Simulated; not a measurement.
```sh
dft run in.yaml --threads 2 --pin off --events-out ev --progress --plain --max-ram 32768MiB --backend cuda --devices 0, --max-vram 18GiB
```

```yaml
crystal:
  periodic: [false, false, false]
  atoms:
    - {symbol: O, position_ang: [0.373810, -1.655455, 2.358308]}
    - {symbol: C, position_ang: [0.067879, -1.680751, 1.190923]}
    - {symbol: C, position_ang: [0.020904, -0.505865, 0.343423]}
    - {symbol: C, position_ang: [0.272860, 0.816259, 0.567523]}
    - {symbol: C, position_ang: [0.051244, 1.476855, -0.663075]}
    - {symbol: C, position_ang: [-0.319040, 0.508489, -1.544850]}
    - {symbol: O, position_ang: [-0.342572, -0.693025, -0.954778]}
    - {symbol: H, position_ang: [-0.203684, -2.624894, 0.676595]}
    - {symbol: H, position_ang: [0.579074, 1.240674, 1.510056]}
    - {symbol: H, position_ang: [0.150885, 2.529275, -0.874553]}
    - {symbol: H, position_ang: [-0.585956, 0.531438, -2.589073]}
basis:
  gaussian: {orbitals: def2-TZVPP}
total_charge: 1
magnetization: {spin_polarized: true, initial_magnetization: 1}
hamiltonian: {xc: pbe0, dispersion: d4}
```

Geometry: the geometry of the neutral molecule.

Work out the structure from the coordinates.

The species is C₅H₄O₂⁺. It is an open-shell species. All atoms lie on one plane. Coordination: 5 C trigonal planar; 1 O bent.

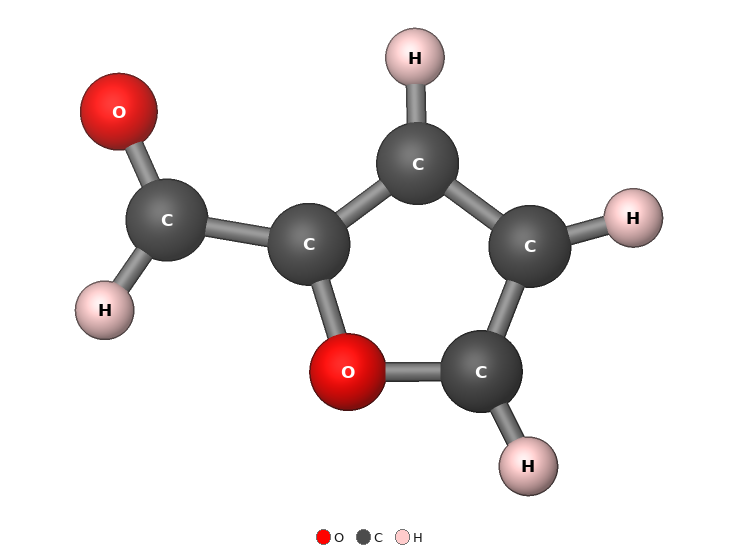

Run time: the PBE0-D4/def2-TZVPP run behind this (11 atoms in its input) needed 13 s of wall time on one NVIDIA H100 GPU, with 2 threads of AMD EPYC 7R13. The host and GPU were shared, so the time is rough. The program was a development build.
